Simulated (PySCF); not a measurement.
## Electronic structure of C7H5F3 (SMILES FC(F)(F)[C+]1[CH]C=CC=C1) (charge +1, doublet) in real space

Input file:

```
{"job": {"kind": "epr", "basis": "pcH-1"}, "charge": 1, "multiplicity": 2}
F      2.605051     0.743395    -1.165738
C      2.176688     0.407623     0.044941
F      2.511173     1.362927     0.895143
F      2.795721    -0.719614     0.404816
C      0.664564     0.143174     0.036486
C      0.141120    -0.833000    -0.813712
C     -1.227129    -1.045489    -0.939451
C     -2.066689    -0.383465    -0.055279
C     -1.535734     0.590577     0.782066
C     -0.166007     0.811237     0.920606
H      0.819860    -1.534577    -1.297285
H     -1.625055    -1.766216    -1.639315
H     -3.125613    -0.613275    -0.055626
H     -2.210599     1.311620     1.242347
H      0.238234     1.533074     1.618089
```

Launched as:

```sh
OMP_NUM_THREADS=1 python probes_run.py task.json out
```

Geometry: GFN2-xTB.

These are results of UKS B3LYP, pcH-1 on C F H, non-relativistic, mean-field spin-orbit, GIAO in PySCF 2.14.0, density-fitted response routines, not measurements.

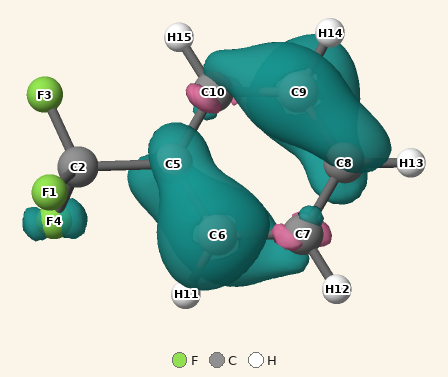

Figure 1. Isosurfaces of the spin density (α minus β) at +0.02 (teal) and −0.02 e/Å³ (pink), seen at a tilt.

Q: Describe the spin distribution.

A: The unpaired spin (1 electron) lies mostly on C9 (about 0.3), C6 (about 0.3), C8 (about 0.1) and C5 (about 0.1), in electrons by Hirshfeld's partition.

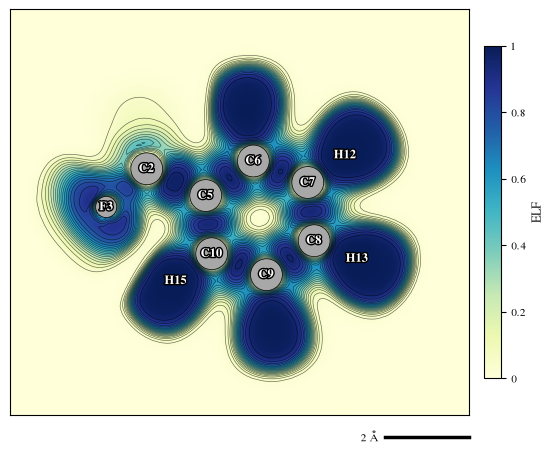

Figure 2. Electron localisation function on the plane of atoms C5, C10 and H15. Grey discs cover the atomic cores.

Q: What do the fields say about this system?

A: The section cuts through C, F and H sites.
C–F (1.32 Å): the ELF peaks at about 0.85 between the atoms: a shared but strongly polarised pair.
C–C (1.38 Å): the ELF peaks at about 0.95 between the atoms: localised, covalent bonding.
C–H (1.08 Å): the ELF climbs to about 1 towards the hydrogen, as it does in any bond to H: an ordinary covalent bond to hydrogen.
C–C (1.54 Å): the ELF peaks at about 1 between the atoms (a covalent bond).
The ELF also peaks beside F3, away from the bonds: non-bonding electrons, paired or unpaired.

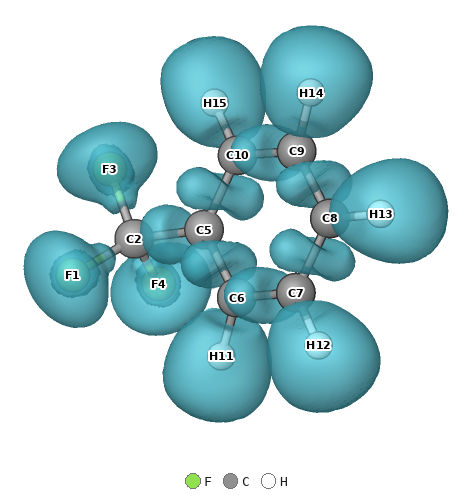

Figure 3. Isosurface of the electron localisation function at 0.75 (cyan), seen at an oblique angle. Only the valence region is drawn (cores and ρ < 0.01 e/Å³ removed).

Q: What do the ELF domains correspond to?

A: The ELF exceeds this value in seven regions between bonded C–C atoms (shared pairs), five regions around hydrogen nuclei and three regions on F in which the atom's valence shell and bonds are merged.

The PySCF run behind this (15 atoms in its input) took 1.8 min on one thread of Arm Neoverse V2, with a peak memory of 1.1 GiB. The host was shared, so the time is rough.
